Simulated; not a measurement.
# Hg2Pd: one candidate structure, part 3 of 4

Aim: relax Hg2Pd from this start, CaCl2 type (Pnnm, No. 58), and see where it ends.

DFT PBE, scalar-relativistic, plane waves, PAW.

## Step 4: Rough relaxation on the coarse mesh

The input, input.yaml:

```yaml
crystal:
  lattice:
    - [6.9739184311, 0.0, 0.0]
    - [0.0, 7.0941558663, 0.0]
    - [0.0, 0.0, 3.1987885947]
  atoms:
    - { symbol: Hg, position: [0.2258907744, 0.7693007153, 0.5] }
    - { symbol: Hg, position: [0.7258907744, 0.7306992847, 0.0] }
    - { symbol: Hg, position: [0.7741092256, 0.2306992847, 0.5] }
    - { symbol: Hg, position: [0.2741092256, 0.2693007153, 0.0] }
    - { symbol: Pd, position: [0.5, 0.5, 0.5] }
    - { symbol: Pd, position: [0.0, 0.0, 0.0] }
basis:
  ecutwfc: 420
kpoints:
  mp_grid: { grid: [4, 4, 6] }
hamiltonian:
  xc: pbe
scf:
  occupations: { method: gaussian, width: 0.1 }
  lower_state_search: "off"
output:
  forces: true
  stress: true
  eigenvalues: true
relax:
  adjacent_minimum: "off"
  f_tol: 0.04
  max_steps: 70
  cell: { stress_tol: 0.4 }
```

Run with:

```
> dft run input.yaml --threads 1 --pin off --max-ram 2560MiB --backend cpu --events-out ev --progress --plain --runs-dir out
```

What it wrote:

```text
Warning: RAYON_NUM_THREADS=1 ignored (pool sized by the plan → 1); use --threads N
Engine: dft, aarch64-unknown-linux-gnu
Pseudopotentials: kind: paw
Pseudopotential: Hg, paw, valence charge 20, recommended cutoff 420 eV (normal), Hg.paw
Pseudopotential: Pd, paw, valence charge 18, recommended cutoff 420 eV (normal), Pd.paw
Functional definition: PBE
  parameter kappa = 0.804
  parameter beta = 0.06672455060314922
  exchange = pbe_x(kappa = kappa, mu = beta*pi^2/3)
  correlation = pbe_c(beta = beta)
Crystal: 6 atoms, lattice volume = 158.257 Å³
Basis set: ecut = 420 eV, 3091 PW (Γ), exchange–correlation on 96×96×48 points (8 copies of the dense FFT grid, shifted against one another)
Bands: 70, of which v1, the nominal top of the filled ones, is band 58 counted from 1 (57 counted from 0)
Symmetry: 8 space group operations
Space group: Pnnm (ITA 58), of the structure as read, at distance tolerance 5.4e-5 Å
k-points: 36 of 96
Non-local potential: Hg, projectors of the file, l = 0: 3, l = 1: 2, l = 2: 2, l = 3: 1
Non-local potential: Pd, projectors of the file, l = 0: 2, l = 1: 2, l = 2: 2, l = 3: 1
PAW form: soft (Blöchl's): semilocal exchange-correlation on the pseudo side does not see the compensation charge
PAW one-centre angular grid: Hg, 590 points (default); XC on 64 Gauss nodes
PAW one-centre angular grid: Pd, 590 points (default); XC on 64 Gauss nodes
Initial density: superposition of atomic densities (neutral atoms: chi_scale 0, normalization atom), corrected by the library's trained network
Initial wavefunctions: pseudopotential atomic-orbital guess
Functional: x = pbe(κ = 0.804, μ = 0.2195149727645171), c = pbe(β = 0.06672455060314922)
SCF iter   1: F=—  HF=-69199.610164 eV  |F-HF|=—  |Δ(HF+E_count)|=         —  Δρ=5.34e-3  dr2=2.52e-2  ethr=1.77e-3  ⟨swp⟩=5.6  Hψ=8896  notcnv=0  defer=31
preconditioner: auto → LDOS  [metal: Δε(μ)=0.044 eV  Ē_g=9.720 eV  σ=0.100 eV  W_gap=0.25  n_scr=42 (ndim 8)  ℏωp=24.3 eV  f_vac=0.137  D(μ)=3.74/eV (n_scr^D=22)  β→1.0]
SCF iter   2: F=—  HF=-69199.607932 eV  |F-HF|=—  |Δ(HF+E_count)|=   2.23e-3  Δρ=2.19e-3  dr2=4.13e-3  ethr=2.17e-5  ⟨swp⟩=2.5  Hψ=4497  notcnv=0  defer=70
SCF iter   3: F=—  HF=-69199.606645 eV  |F-HF|=—  |Δ(HF+E_count)|=   1.29e-3  Δρ=4.86e-4  dr2=4.22e-4  ethr=3.56e-6  ⟨swp⟩=2.0  Hψ=4216  notcnv=0  defer=70
SCF iter   4: F=—  HF=-69199.606587 eV  |F-HF|=—  |Δ(HF+E_count)|=   5.74e-5  Δρ=1.51e-4  dr2=4.52e-5  ethr=3.64e-7  ⟨swp⟩=2.1  Hψ=3716  notcnv=0  defer=70
SCF iter   5: F=—  HF=-69199.606571 eV  |F-HF|=—  |Δ(HF+E_count)|=   1.59e-5  Δρ=3.73e-5  dr2=2.34e-6  ethr=3.90e-8  ⟨swp⟩=2.0  Hψ=3511  notcnv=0  defer=70
SCF iter   6: F=—  HF=-69199.606571 eV  |F-HF|=—  |Δ(HF+E_count)|=   4.54e-8  Δρ=1.55e-5  dr2=3.82e-7  ethr=2.02e-9  ⟨swp⟩=2.0  Hψ=3767  notcnv=0  defer=70
SCF iter   7: F=-69199.606572 eV  HF=-69199.606571 eV  |F-HF|=1.07e-8  |Δ(HF+E_count)|=   5.44e-9  Δρ=2.57e-6  dr2=6.82e-9  ethr=8.62e-11  ⟨swp⟩=9.3  Hψ=10843  notcnv=0
SCF 1 converged in 7 iterations: F = -69199.606572 eV  dr2 = 6.82e-9
relax step   1: F+E_penalty+E_count = -69199.60657150 eV  Δ(F+E_penalty+E_count) = +0.000e0 eV  max|allowed force component| = 5.906e-3 eV/Å  Δτ_max = 0.0000 Å  P = -0.366 GPa  Ω = 158.257 Å³  (7 SCF iters, dr2 threshold 1.00e-7 eV, accepted)
Crystal: 6 atoms, lattice volume = 154.645 Å³
Basis set: ecut = 420 eV, 3013 PW (Γ), exchange–correlation on 96×96×48 points (8 copies of the dense FFT grid, shifted against one another)
Initial density: handed on by an earlier stage of this run
Initial wavefunctions: those handed on with the density
iter 1 solved again at ethr=1.51e-5 eV; its pass at ethr=3.10e-3 eV (dr2=1.75e-2 eV) is discarded
SCF iter   1: F=—  HF=-69199.730719 eV  |F-HF|=—  |Δ(HF+E_count)|=         —  Δρ=3.63e-3  dr2=1.67e-2  ethr=1.51e-5  ⟨swp⟩=2.6  Hψ=12181  notcnv=0
preconditioner: auto → LDOS  [insulator: Δε(μ)=0.116 eV  Ē_g=9.845 eV  σ=0.100 eV  W_gap=0.58  n_scr=42 (ndim 8)  ℏωp=24.6 eV  f_vac=0.138  D(μ)=1.46/eV (n_scr^D=8)  ε∞_Penn≈7.3  β→1.0]
SCF iter   2: F=—  HF=-69199.731585 eV  |F-HF|=—  |Δ(HF+E_count)|=   8.66e-4  Δρ=2.69e-3  dr2=1.17e-2  ethr=1.44e-5  ⟨swp⟩=2.1  Hψ=4284  notcnv=0
SCF iter   3: F=—  HF=-69199.728118 eV  |F-HF|=—  |Δ(HF+E_count)|=   3.47e-3  Δρ=8.08e-4  dr2=1.04e-3  ethr=1.01e-5  ⟨swp⟩=2.0  Hψ=3866  notcnv=0
SCF iter   4: F=—  HF=-69199.727918 eV  |F-HF|=—  |Δ(HF+E_count)|=   1.99e-4  Δρ=1.68e-4  dr2=6.38e-5  ethr=8.98e-7  ⟨swp⟩=2.7  Hψ=4292  notcnv=0
SCF iter   5: F=—  HF=-69199.727831 eV  |F-HF|=—  |Δ(HF+E_count)|=   8.69e-5  Δρ=2.96e-5  dr2=7.38e-7  ethr=5.50e-8  ⟨swp⟩=2.0  Hψ=3668  notcnv=0
SCF iter   6: F=-69199.727832 eV  HF=-69199.727832 eV  |F-HF|=3.65e-8  |Δ(HF+E_count)|=   8.44e-7  Δρ=7.50e-6  dr2=4.30e-8  ethr=5.17e-10  ⟨swp⟩=5.5  Hψ=9289  notcnv=0
SCF 2 converged in 6 iterations: F = -69199.727832 eV  dr2 = 4.30e-8
relax step   2: F+E_penalty+E_count = -69199.72783222 eV  Δ(F+E_penalty+E_count) = -1.213e-1 eV  max|allowed force component| = 1.485e-2 eV/Å  Δτ_max = 0.0268 Å  P = -0.087 GPa  Ω = 154.645 Å³  energy of the carried Pulay correction = +9.478e-4 eV  (6 SCF iters, dr2 threshold 6.00e-7 eV, accepted)
Crystal: 6 atoms, lattice volume = 151.527 Å³
Basis set: ecut = 420 eV, 2961 PW (Γ), exchange–correlation on 96×96×48 points (8 copies of the dense FFT grid, shifted against one another)
iter 1 solved again at ethr=1.11e-5 eV; its pass at ethr=3.10e-3 eV (dr2=1.28e-2 eV) is discarded
SCF iter   1: F=—  HF=-69199.700112 eV  |F-HF|=—  |Δ(HF+E_count)|=         —  Δρ=3.45e-3  dr2=1.24e-2  ethr=1.11e-5  ⟨swp⟩=2.4  Hψ=12581  notcnv=0
preconditioner: auto → LDOS  [metal: Δε(μ)=0.014 eV  Ē_g=10.008 eV  σ=0.100 eV  W_gap=0.08  n_scr=44 (ndim 8)  ℏωp=24.9 eV  f_vac=0.141  D(μ)=2.48/eV (n_scr^D=8)  β→1.0]
SCF iter   2: F=—  HF=-69199.699992 eV  |F-HF|=—  |Δ(HF+E_count)|=   1.20e-4  Δρ=2.23e-3  dr2=6.91e-3  ethr=1.07e-5  ⟨swp⟩=2.0  Hψ=4306  notcnv=0
SCF iter   3: F=—  HF=-69199.698066 eV  |F-HF|=—  |Δ(HF+E_count)|=   1.93e-3  Δρ=6.40e-4  dr2=6.12e-4  ethr=5.96e-6  ⟨swp⟩=2.1  Hψ=4190  notcnv=0
SCF iter   4: F=—  HF=-69199.697943 eV  |F-HF|=—  |Δ(HF+E_count)|=   1.23e-4  Δρ=1.22e-4  dr2=2.51e-5  ethr=5.27e-7  ⟨swp⟩=2.1  Hψ=3691  notcnv=0
SCF iter   5: F=—  HF=-69199.697842 eV  |F-HF|=—  |Δ(HF+E_count)|=   1.02e-4  Δρ=3.42e-5  dr2=1.72e-6  ethr=2.16e-8  ⟨swp⟩=2.0  Hψ=3707  notcnv=0
SCF iter   6: F=-69199.697842 eV  HF=-69199.697842 eV  |F-HF|=3.97e-8  |Δ(HF+E_count)|=   4.40e-7  Δρ=7.82e-6  dr2=5.95e-8  ethr=5.17e-10  ⟨swp⟩=5.7  Hψ=9730  notcnv=0
SCF 3 converged in 6 iterations: F = -69199.697842 eV  dr2 = 5.95e-8
relax step   3: F+E_penalty+E_count = -69199.69784221 eV  Δ(F+E_penalty+E_count) = +2.999e-2 eV  max|allowed force component| = 4.004e-2 eV/Å  Δτ_max = 0.0250 Å  P = +0.886 GPa  Ω = 151.527 Å³  energy of the carried Pulay correction = +1.776e-3 eV  (6 SCF iters, dr2 threshold 6.00e-7 eV, rejected (line search))
[... 12 lines left out ...]
relax step   4: F+E_penalty+E_count = -69199.74189624 eV  Δ(F+E_penalty+E_count) = -1.406e-2 eV  max|allowed force component| = 6.651e-3 eV/Å  Δτ_max = 0.0151 Å  P = -0.259 GPa  Ω = 154.797 Å³  energy of the carried Pulay correction = +8.734e-4 eV  (7 SCF iters, accepted)
[... 10 lines left out ...]
relax step   5: F+E_penalty+E_count = -69199.74310476 eV  Δ(F+E_penalty+E_count) = -1.209e-3 eV  max|allowed force component| = 1.782e-3 eV/Å  Δτ_max = 0.0036 Å  P = -0.015 GPa  Ω = 154.050 Å³  energy of the carried Pulay correction = +1.087e-3 eV  (5 SCF iters, dr2 threshold 4.18e-7 eV, accepted)
Basis set: ecut = 420 eV, 2971 PW (Γ), exchange–correlation on 96×100×40 points (8 copies of the dense FFT grid, shifted against one another)
Initial wavefunctions: pseudopotential atomic-orbital guess (no wavefunctions were taken with the density)
iter 1 solved again at ethr=7.47e-8 eV; its pass at ethr=3.10e-3 eV (dr2=8.66e-5 eV) is discarded
SCF iter   1: F=—  HF=-69199.739519 eV  |F-HF|=—  |Δ(HF+E_count)|=         —  Δρ=2.81e-4  dr2=7.17e-6  ethr=7.47e-8  ⟨swp⟩=3.1  Hψ=14963  notcnv=0
preconditioner: auto → LDOS  [metal: Δε(μ)=0.071 eV  Ē_g=9.901 eV  σ=0.100 eV  W_gap=0.35  n_scr=42 (ndim 8)  ℏωp=24.7 eV  f_vac=0.139  D(μ)=1.56/eV (n_scr^D=8)  β→1.0]
SCF iter   2: F=—  HF=-69199.741769 eV  |F-HF|=—  |Δ(HF+E_count)|=   2.25e-3  Δρ=4.52e-5  dr2=2.72e-6  ethr=6.18e-9  ⟨swp⟩=2.1  Hψ=4474  notcnv=0
SCF iter   3: F=—  HF=-69199.741768 eV  |F-HF|=—  |Δ(HF+E_count)|=   1.47e-6  Δρ=2.72e-5  dr2=1.03e-6  ethr=2.35e-9  ⟨swp⟩=2.5  Hψ=4252  notcnv=0
SCF iter   4: F=—  HF=-69199.741769 eV  |F-HF|=—  |Δ(HF+E_count)|=   8.81e-7  Δρ=5.20e-6  dr2=3.26e-8  ethr=8.85e-10  ⟨swp⟩=2.8  Hψ=4330  notcnv=0
SCF iter   5: F=—  HF=-69199.741769 eV  |F-HF|=—  |Δ(HF+E_count)|=   5.13e-8  Δρ=2.05e-6  dr2=7.48e-9  ethr=2.81e-11  ⟨swp⟩=2.1  Hψ=3965  notcnv=0
SCF iter   6: F=-69199.741769 eV  HF=-69199.741769 eV  |F-HF|=1.31e-10  |Δ(HF+E_count)|=   2.12e-9  Δρ=3.20e-7  dr2=1.43e-10  ethr=3.31e-12  ⟨swp⟩=4.7  Hψ=8078  notcnv=0
SCF 6 converged in 6 iterations: F = -69199.741769 eV  dr2 = 1.43e-10
relax step   6: F+E_penalty+E_count = -69199.74176895 eV  Δ(F+E_penalty+E_count) = +1.336e-3 eV  max|allowed force component| = 1.868e-3 eV/Å  Δτ_max = 0.0000 Å  P = -0.019 GPa  Ω = 154.050 Å³  stress off target by 3.94e-2 GPa  SCF on the basis re-selected at this cell (its energy is not comparable with the rows above)  (6 SCF iters)
basis re-selected at this cell: Δ(F+E_penalty+E_count) = +1.336e-3 eV, ΔP = -0.004 GPa vs the last step (what re-selecting the basis moved, of the pressure what is left beyond the Pulay correction that the steps carried, after the strain that the cell walked since its last selection, with what the two solves' SCF thresholds leave and, on support functions, any second-order correction that the steps lacked; it is no measure of the basis error at this ecutwfc). The dense FFT grid was sized anew with the basis: this SCF ran on 48×50×20 points, the steps before it on 48×48×24, so part of this shift can come from that change (see relax.cell in the input reference). This SCF's stress stands 3.94e-2 GPa from its target on what of the cell is left free (relax.cell.stress_tol is 4.00e-1 GPa) and its largest allowed force component is 1.87e-3 eV/Å (relax.f_tol is 4.00e-2 eV/Å): within both
SCF converged after 6 iterations
Free energy (F): -69199.741769 eV
Harris-Foulkes:  -69199.741769 eV  (|F-HF|=1.31e-10)
Internal energy: -69199.733975 eV  (E = F + TS)
E sigma→0 (E₀):  -69199.737872 eV
Entropy (-TS):   -0.007794 eV (-1.299 meV/atom)
Fermi energy:    12.053728 eV
--- Per-component energies (eV) ---
  E_band       = -2306.504680
  E_kinetic    = 3445.063776
  E_local      = -17616.058137  (includes V_loc(G=0)·N_el)
  E_nonlocal   = 724.970554
  E_hartree    = 7520.377472
  E_xc         = -1218.278377
  E_vxc        = -1471.086271  (∫ρ·V_xc dr)
  E_paw        = -47280.875817  (= ΣΔE_a)
  E_vpaw       = -2430.152619  (= ΣTr[D̂ρ^β])
  E_aug_tail   = 0.004096  (compensation charges beyond the density's cutoff)
  E_ewald      = -14774.937542
  E_smearing   = -0.007794  (= −TS)
  E_closure    = 0.000000  (closes the sum)
  Σ components = -69199.741769   (vs F -69199.741769, Δ=0.00e0)
--- Forces (eV/Å), atoms counted from 1 ---
  atom   1  Hg     0.00186783    -0.00147110    -0.00000000
  atom   2  Hg     0.00186783     0.00147110    -0.00000000
  atom   3  Hg    -0.00186783     0.00147110     0.00000000
  atom   4  Hg    -0.00186783    -0.00147110     0.00000000
  atom   5  Pd     0.00000000     0.00000000     0.00000000
  atom   6  Pd    -0.00000000     0.00000000     0.00000000
  max |Σ_I F_I| component: 2.17e-19 eV/Å
--- Stress (GPa, compression-positive) ---
        0.004431       0.000000       0.000000
        0.000000      -0.039428       0.000000
        0.000000       0.000000      -0.021170
  P = ⅓ Tr σ = -0.0187 GPa (-0.187 kbar)
--- Band table (eV; the first three rows and the last of 36) ---
  k-point 0: bands = ["-102.5984", "-102.5984", "-102.5984", "-102.5984", "-71.8540", "-71.8539", "-51.0456", "-51.0453", "-51.0453", "-51.0440", "-51.0366", "-51.0364", "-51.0364", "-51.0362", "-51.0345", "-51.0336", "-51.0335", "-51.0328", "-37.6314", "-37.6305", "-37.6252", "-37.6243", "-37.5213", "-37.5212", "3.9965", "4.1821", "4.2884", "4.2891", "4.5663", "4.9448", "5.0860", "5.1962", "5.2086", "5.4522", "5.4629", "5.4653", "5.7220", "5.7277", "5.8389", "5.8504", "5.9476", "6.0029", "6.0408", "6.0461", "6.0967", "7.5146", "7.5685", "7.6725", "8.4729", "8.7750", "9.0233", "9.5179", "9.6256", "10.2624", "10.5043", "10.5089", "10.8310", "10.8315", "12.0582", "12.0906", "12.3933", "12.7129", "16.4440", "17.5808", "17.7305", "20.0763", "20.9672", "22.1655", "22.6270", "22.7947"]
  k-point 1: bands = ["-102.5980", "-102.5980", "-102.5980", "-102.5980", "-71.8526", "-71.8525", "-51.0494", "-51.0492", "-51.0492", "-51.0490", "-51.0445", "-51.0442", "-51.0442", "-51.0431", "-51.0334", "-51.0327", "-51.0326", "-51.0319", "-37.6294", "-37.6286", "-37.6233", "-37.6225", "-37.5433", "-37.5431", "4.5661", "4.6662", "4.8138", "4.8166", "4.8211", "5.0454", "5.1410", "5.2119", "5.2214", "5.4560", "5.4658", "5.5262", "5.5330", "5.5384", "5.5687", "5.6350", "5.7158", "5.7527", "5.7742", "5.7772", "5.8449", "7.6487", "7.6994", "8.0407", "9.0967", "9.1467", "9.3571", "9.8008", "9.9946", "10.0013", "10.0067", "10.2662", "10.7014", "10.7040", "12.8079", "12.8300", "13.2098", "13.2377", "16.7076", "18.3378", "18.4826", "19.3721", "20.5694", "21.3038", "21.9271", "22.0650"]
  k-point 2: bands = ["-102.5973", "-102.5973", "-102.5973", "-102.5973", "-71.8497", "-71.8496", "-51.0747", "-51.0747", "-51.0747", "-51.0745", "-51.0423", "-51.0421", "-51.0421", "-51.0415", "-51.0311", "-51.0307", "-51.0307", "-51.0303", "-37.6253", "-37.6248", "-37.6194", "-37.6189", "-37.5870", "-37.5869", "4.8933", "4.9160", "5.0333", "5.0362", "5.0503", "5.1984", "5.2254", "5.2385", "5.2860", "5.2886", "5.3425", "5.3440", "5.3821", "5.4981", "5.5047", "5.7081", "5.7285", "5.7788", "5.8073", "5.8097", "6.9589", "8.3150", "8.3451", "8.8625", "9.5953", "9.5960", "9.7883", "9.8430", "10.2405", "10.3766", "10.5274", "10.8110", "10.8282", "11.0253", "13.2797", "14.2062", "15.1740", "15.1984", "15.2451", "17.3236", "17.3761", "17.4076", "18.3171", "19.3129", "19.6485", "19.9188"]
  k-point 35: bands = ["-102.5970", "-102.5970", "-102.5970", "-102.5970", "-71.8482", "-71.8482", "-51.0874", "-51.0874", "-51.0873", "-51.0873", "-51.0410", "-51.0410", "-51.0409", "-51.0409", "-51.0297", "-51.0297", "-51.0297", "-51.0297", "-37.6231", "-37.6231", "-37.6173", "-37.6173", "-37.6087", "-37.6087", "4.6085", "4.6085", "4.7789", "4.7789", "4.9571", "4.9571", "4.9854", "4.9854", "5.2897", "5.2897", "5.2996", "5.2996", "5.7158", "5.7158", "5.7285", "5.7285", "6.1303", "6.1303", "6.1590", "6.1590", "8.9038", "8.9038", "9.3428", "9.3428", "9.7070", "9.7070", "9.9653", "9.9653", "10.1054", "10.1054", "11.5561", "11.5561", "12.2866", "12.2866", "12.7313", "12.7313", "12.9221", "12.9221", "17.6075", "17.6075", "18.2610", "18.2610", "18.3332", "18.3332", "18.5291", "18.5291"]
--- Relaxed structure (5 steps of the walk, 4 accepted, 1 SCFs on fresh bases) ---
  F+E_penalty+E_count = -69199.74176895 eV   max|allowed force component| = 1.868e-3 eV/Å   (the final SCF, on the basis selected at the relaxed cell)
  cell:  # Å, volume = 154.0499 Å³
    - [7.157597065082448, -1.4402049518285407e-32, -7.945958354916086e-33]
    - [-1.4650355476092387e-32, 7.205302665316273, -1.9897741790828788e-17]
    - [-3.644642708512099e-33, -8.971986336407495e-18, 2.987047037518845]
  atoms:
    - { symbol: Hg, position: [0.2316365858246168, 0.7681281728801711, 0.5] }
    - { symbol: Hg, position: [0.7316365858246168, 0.7318718271198289, 1.443523920279129e-19] }
    - { symbol: Hg, position: [0.7683634141753831, 0.23187182711982884, 0.5] }
    - { symbol: Hg, position: [0.2683634141753832, 0.2681281728801711, -1.4435239202791405e-19] }
    - { symbol: Pd, position: [0.5, 0.5, 0.5] }
    - { symbol: Pd, position: [-1.2437222295581023e-19, 1.2226426291374692e-19, -4.178505092176468e-35] }
```

Wall time 2.4 min (1 thread of Arm Neoverse V1, shared host); peak memory 0.58 GiB.

Relaxation path:

| step | E - E(step 1) (eV/cell) | largest force component (eV/Å) | pressure (GPa) | volume (Å³) |
| --- | --- | --- | --- | --- |
| 1 | 0.0000 | 0.0059 | -0.37 | 158.26 |
| 2 | -0.1213 | 0.0149 | -0.09 | 154.64 |
| 3 | -0.0913 | 0.0400 | 0.89 | 151.53 |
| 4 | -0.1353 | 0.0067 | -0.26 | 154.80 |
| 5 | -0.1365 | 0.0018 | -0.01 | 154.05 |
| 6 | -0.1352 | 0.0019 | -0.02 | 154.05 |

Step 1 is the start. Step 6 repeats the geometry before it on a plane-wave basis chosen anew for that cell, so its energy need not be comparable with the rows above. Step 3 was tried and not accepted.

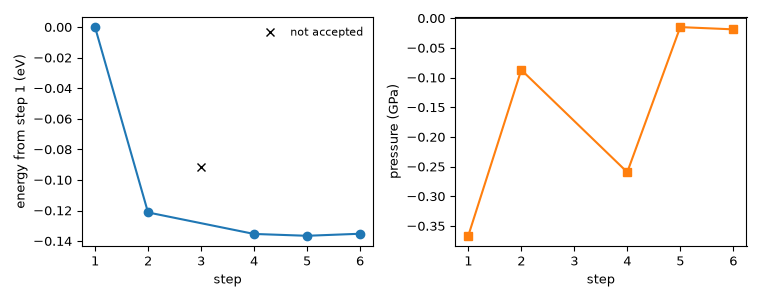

Energy and pressure along the relaxation.

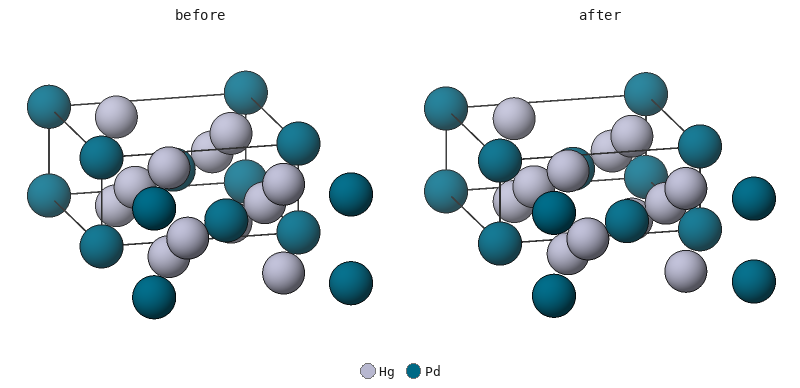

Before and after, at one scale.

|  | before | after | change |
| --- | --- | --- | --- |
| a (Å) | 6.974 | 7.158 | +2.6 % |
| b (Å) | 7.094 | 7.205 | +1.6 % |
| c (Å) | 3.199 | 2.987 | -6.6 % |
| volume (Å³/atom) | 26.38 | 25.67 | -2.7 % |
| shortest distance (Å) | 2.703 | 2.724 | +0.8 % |
| space group (0.01 Å) | Pnnm | Pnnm | same |

The run keeps the 8 symmetry operations of the start, so it could not have lowered the symmetry.

(Part 3 of 4 ends here.)
